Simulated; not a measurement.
# Run report: Si, single-point calculation

System: Si (slab, 7 atoms in the cell).
Method: DFT, r2SCAN, PAW with the program's default frozen-core files, scalar-relativistic, no spin polarisation.

It belongs to a series of runs on one base structure; here: PAW files. Figures and captions count atoms from 1; the log counts them from 0 in places.

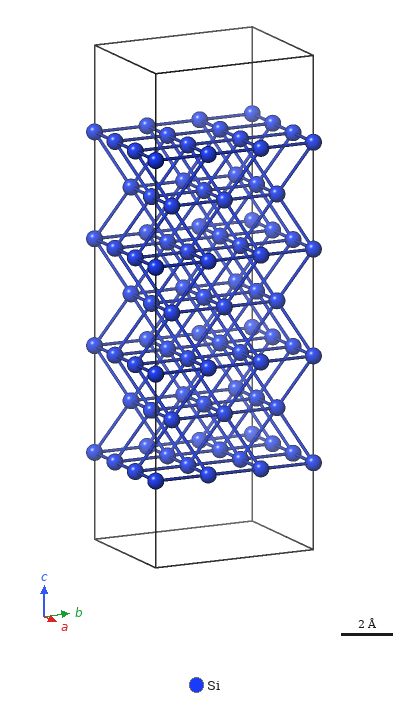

*The structure as given in the input (ball-and-stick view of the 3 × 3 repeat of the cell, with the vacuum cut short, seen slightly off an axis). An atom can appear more than once, as a periodic image.*

Near neighbours in the periodic cell (some may lie outside the picture): Si has 6 Si at 2.64 Å; Si has 8 Si at 2.64 Å.

Input
```yaml
crystal:
  lattice:
    - [2.6378013512, 0.0, 0.0]
    - [-0.8792671171, 2.4869429638, 0.0]
    - [0.0, 0.0, 28.9225]
  atoms:
    - { symbol: Si, position: [0.0, 0.0, 0.276600662] }
    - { symbol: Si, position: [0.5, 0.5, 0.351067108] }
    - { symbol: Si, position: [0.0, 0.0, 0.425533554] }
    - { symbol: Si, position: [0.5, 0.5, 0.5] }
    - { symbol: Si, position: [0.0, 0.0, 0.574466446] }
    - { symbol: Si, position: [0.5, 0.5, 0.648932892] }
    - { symbol: Si, position: [0.0, 0.0, 0.723399338] }
kpoints:
  mp_grid: { grid: [13, 13, 1] }
scf:
  occupations: { method: fermi_dirac, width: 0.05 }
hamiltonian:
  xc: r2scan
  pseudopotentials: { kind: paw }
output:
  forces: true
  stress: true
  eigenvalues: true
  populations: true
efield:
  axis: 3
  amplitude: 0
  dipole_correction: true
```

Run on 3 threads of Arm Neoverse N1, 16 GiB of memory available, shared host.

Command:
```bash
dft run input.yaml --threads 3 --pin off --max-ram 8192MiB --backend cpu --events-out ev --progress --plain --runs-dir out
```

Log
```
Engine: dft, aarch64-unknown-linux-gnu
Pseudopotentials: kind: paw
Pseudopotential: Si, paw, valence charge 4, recommended cutoff 500 eV (meta_gga), Si.paw
Functional definition: r2SCAN
  parameter k0 = 0.174
  parameter k1 = 0.065
  parameter a1 = 4.9479
  exchange = r2scan_x(k0 = k0, k1 = k1, a1 = a1)
  correlation = r2scan_c
Crystal: 7 atoms, lattice volume = 189.733 Å³
Basis set: ecut = 500 eV, 4819 PW (Γ), exchange–correlation on 80×80×864 points (64 copies of the dense FFT grid, shifted against one another)
Bands: 21, of which v1, the nominal top of the filled ones, is band 14 counted from 1 (13 counted from 0)
Symmetry: 4 space group operations
k-points: 49 of 169
Non-local potential: Si, projectors of the file, l = 0: 2, l = 1: 2, l = 2: 2
PAW form: soft (Blöchl's): semilocal exchange-correlation on the pseudo side does not see the compensation charge
PAW frozen core: Si, regenerated for the run's functional (the file was generated under x = pbe(κ = 0.804, μ = 0.2195149727645171), c = pbe(β = 0.06672455060314922))
PAW one-centre angular grid: Si, 302 points (default); XC on 160 Gauss nodes
Initial density: superposition of atomic densities (neutral atoms: chi_scale 0, normalization atom), corrected by the library's trained network
Initial wavefunctions: pseudopotential atomic-orbital guess
Functional: x = r2scan, c = r2scan; τ floored in thin density (d = 2e-4 eV/Å³)
SCF iter   1: F=—  HF=-4467.922092 eV  |F-HF|=—  |Δ(HF+E_count)|=         —  Δρ=5.43e-3  dr2=1.24e0  dr2_τ=2.83e-2  ethr=1.77e-3  p=0.000 e·Å  D=4.98e-14 V/Å  ΔV_dip=-0.00 eV  dr2_dipole=3.63e-8  V_vac-E_F(+/−)=4.75/4.75 eV  ⟨swp⟩=10.0  Hψ=7827  notcnv=0  defer=4
efield: sawtooth ramp at fractional position 0.9500 (placed from the atoms, in the widest stretch of the axis that holds none; the zero of the levels goes with the place), width 0.1000; the density the first Hamiltonian is built on has a dipole p = 0.000 e·Å; the dipole correction subtracts the counter field D = 4.98e-14 V/Å, which shifts the + side's vacuum level by -0.00 eV against the − side's; the planar-averaged density in the ramp window peaks in size at 1.9e-5 e/Å³
preconditioner: auto → LDOS  [metal: Δε(μ)=0.019 eV  Ē_g=8.599 eV  σ=0.050 eV  W_gap=0.09  n_scr=18 (ndim 8)  ℏωp=14.3 eV  f_vac=0.404  D(μ)=2.75/eV (n_scr^D=14)  β→1.0]
SCF iter   2: F=—  HF=-4467.928242 eV  |F-HF|=—  |Δ(HF+E_count)|=   6.15e-3  Δρ=1.50e-3  dr2=4.76e-2  dr2_τ=4.99e-4  ethr=1.77e-3  p=-0.000 e·Å  D=-6.44e-6 V/Å  ΔV_dip=0.00 eV  dr2_dipole=1.09e-7  V_vac-E_F(+/−)=4.25/4.25 eV  ⟨swp⟩=2.1  Hψ=1606  notcnv=0  defer=53
SCF iter   3: F=—  HF=-4467.928246 eV  |F-HF|=—  |Δ(HF+E_count)|=   3.99e-6  Δρ=5.16e-4  dr2=3.91e-3  dr2_τ=8.23e-6  ethr=1.70e-4  p=-0.000 e·Å  D=-1.21e-6 V/Å  ΔV_dip=0.00 eV  dr2_dipole=1.25e-9  V_vac-E_F(+/−)=4.42/4.42 eV  ⟨swp⟩=2.6  Hψ=1618  notcnv=0  defer=64
SCF iter   4: F=—  HF=-4467.928110 eV  |F-HF|=—  |Δ(HF+E_count)|=   1.36e-4  Δρ=1.72e-4  dr2=1.15e-4  dr2_τ=9.81e-7  ethr=1.40e-5  p=0.000 e·Å  D=1.02e-6 V/Å  ΔV_dip=-0.00 eV  dr2_dipole=7.63e-10  V_vac-E_F(+/−)=4.36/4.36 eV  ⟨swp⟩=2.6  Hψ=1634  notcnv=0  defer=64
SCF iter   5: F=—  HF=-4467.928129 eV  |F-HF|=—  |Δ(HF+E_count)|=   1.89e-5  Δρ=5.37e-5  dr2=1.15e-5  dr2_τ=6.48e-8  ethr=4.11e-7  p=-0.000 e·Å  D=-4.78e-7 V/Å  ΔV_dip=0.00 eV  dr2_dipole=1.69e-12  V_vac-E_F(+/−)=4.36/4.36 eV  ⟨swp⟩=2.8  Hψ=1994  notcnv=0  defer=64
SCF iter   6: F=—  HF=-4467.928144 eV  |F-HF|=—  |Δ(HF+E_count)|=   1.51e-5  Δρ=1.57e-5  dr2=7.96e-7  dr2_τ=5.21e-9  ethr=4.11e-8  p=-0.000 e·Å  D=-1.71e-7 V/Å  ΔV_dip=0.00 eV  dr2_dipole=1.08e-11  V_vac-E_F(+/−)=4.36/4.36 eV  ⟨swp⟩=2.5  Hψ=1756  notcnv=0  defer=64
SCF iter   7: F=-4467.928145 eV  HF=-4467.928145 eV  |F-HF|=3.21e-8  |Δ(HF+E_count)|=   5.93e-7  Δρ=3.40e-6  dr2=1.20e-8  dr2_τ=1.52e-10  ethr=3.57e-10  p=-0.000 e·Å  D=-4.99e-8 V/Å  ΔV_dip=0.00 eV  dr2_dipole=2.54e-13  V_vac-E_F(+/−)=4.36/4.36 eV  ⟨swp⟩=12.5  Hψ=6735  notcnv=0
the search or the solves at the SCF's close seem to have found levels that the self-consistency loop had missed (the run counts 1). By its estimate they hold under 1e-12 electrons; where the run keeps them, the occupations were computed again with them
SCF 1 converged in 7 iterations: F = -4467.928145 eV  dr2 = 1.20e-8
  greatest PAW one-centre occupation: 0.692 electrons in one spin orbital (limit 2), on the Si atom at site 0 (counted from 0), in its partial waves of l = 0
SCF converged after 7 iterations
Free energy (F): -4467.928145 eV
Harris-Foulkes:  -4467.928145 eV  (|F-HF|=3.21e-8)
Internal energy: -4467.905454 eV  (E = F + TS)
E sigma→0 (E₀):  -4467.916799 eV
Entropy (-TS):   -0.022691 eV (-3.242 meV/atom)
Fermi energy:    3.671600 eV
Dipole field:    D = 0.000001 V/Å  (p = 0.000001 e·Å, saw-weighted, corrected)
Work function:   Φ+ = 4.3636 eV   Φ− = 4.3636 eV
Levels:          The Fermi level and band energies are counted from a zero that moves with the ramp; work functions are not
--- Per-component energies (eV) ---
  E_band       = -62.120181
  E_kinetic    = 285.035521
  E_local      = -11977.236501  (includes V_loc(G=0)·N_el)
  E_nonlocal   = 170.116755
  E_hartree    = 5906.698430
  E_xc         = -363.151311
  E_vxc        = -356.196877  (∫ρ·V_xc dr)
  E_paw        = -3632.182896  (= ΣΔE_a)
  E_vpaw       = -13.268430  (= ΣTr[D̂ρ^β])
  E_aug_tail   = 0.000034  (compensation charges beyond the density's cutoff)
  E_vtau       = 16.031440  (kinetic-family band-sum trace: ∫τ·v_τ [+ j·A + Jᵃ·Aᵃ] dr)
  E_efield     = 0.000000  (sawtooth field / dipole correction)
  E_vefield    = 0.000000  (∫n·V_field dr)
  E_ewald      = 5143.349545
  E_core_change = -0.535031  (= ΣΔE_core)
  E_smearing   = -0.022691  (= −TS)
  E_closure    = 0.000000  (closes the sum)
  Σ components = -4467.928145   (vs F -4467.928145, Δ=0.00e0)
--- Forces (eV/Å), atoms counted from 1 ---
  atom   1  Si     0.00000000     0.00000000     0.20831041
  atom   2  Si     0.00000000     0.00000000    -0.36611482
  atom   3  Si     0.00000000     0.00000000     0.07162793
  atom   4  Si     0.00000000     0.00000000     0.00000000
  atom   5  Si     0.00000000     0.00000000    -0.07162800
  atom   6  Si     0.00000000    -0.00000000     0.36611486
  atom   7  Si     0.00000000     0.00000000    -0.20831049
  max |Σ_I F_I| component: 1.05e-7 eV/Å
--- Stress (GPa, compression-positive) ---
       -2.497264       1.355868       0.000000
        1.355868      -1.538520      -0.000000
        0.000000      -0.000000       0.129572
  P = ⅓ Tr σ = -1.3021 GPa (-13.021 kbar)
--- Band table (eV; the first three rows and the last of 49) ---
  k-point 0: bands = ["-11.6676", "-11.2188", "-10.4554", "-9.4037", "-8.0763", "-6.4987", "-4.6892", "-2.5926", "-0.3822", "1.9880", "4.4093", "6.6020", "7.7654", "8.5459", "8.6812", "9.8966", "10.2763", "10.4154", "10.4412", "10.9256", "11.8076"]
  k-point 1: bands = ["-11.5195", "-11.0710", "-10.3081", "-9.2571", "-7.9304", "-6.3536", "-4.5445", "-2.4521", "-0.2425", "2.1255", "4.5440", "6.7358", "7.9060", "8.3264", "8.6770", "8.7290", "8.8181", "9.3980", "10.3074", "10.5398", "10.5832"]
  k-point 2: bands = ["-11.0760", "-10.6283", "-9.8668", "-8.8177", "-7.4934", "-5.9192", "-4.1114", "-2.0309", "0.1754", "2.5357", "4.9416", "5.4733", "5.8795", "6.5791", "7.1338", "7.5379", "8.3280", "8.7333", "9.0814", "9.2345", "10.0617"]
  k-point 48: bands = ["-4.6704", "-4.2360", "-3.4976", "-2.4852", "-2.1971", "-1.7708", "-1.2238", "-1.0400", "-0.0792", "0.2872", "1.1259", "1.9339", "2.4233", "3.2808", "3.6853", "4.1648", "4.3660", "4.3750", "5.3212", "6.0147", "6.4603"]
--- Löwdin populations: 7 sites ---
  site symbol       q [e]
     0     Si      3.8967
     1     Si      3.9000
     2     Si      3.9120
     3     Si      3.8950
     4     Si      3.9120
     5     Si      3.9000
     6     Si      3.8967
  spilling = 0.024554 (of n_electrons = 28.000000)
```

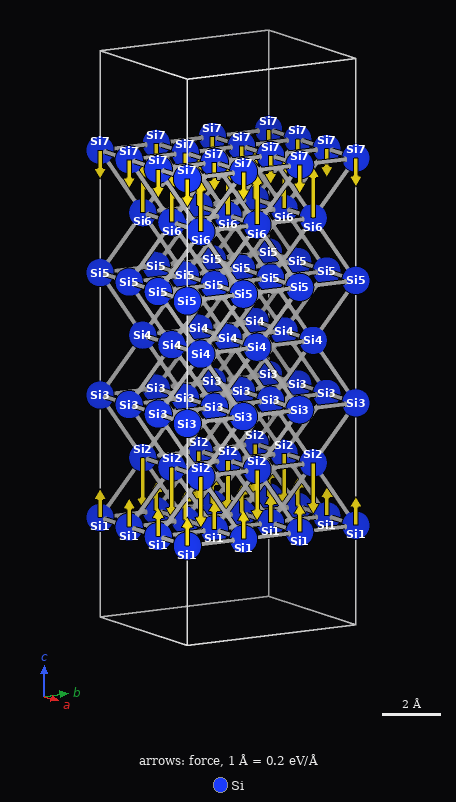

*Forces on the atoms as yellow arrows (ball-and-stick view of the 3 × 3 repeat of the cell, with the vacuum cut short, seen slightly off an axis; atoms are numbered from 1 in the order of the input).*

The largest act on Si2, Si6 (0.37 eV/Å); Si1, Si7 (0.21 eV/Å). The geometry is not a stationary point of this energy.

Key numbers

```csv
quantity,value
outcome,converged
electrons treated,28
free energy,−4467.9281 eV
Fermi energy,3.672 eV
largest force (length of the vector),0.366 eV/Å
wall time,29 s (CPU time 85 s)
peak memory,0.82 GiB
```
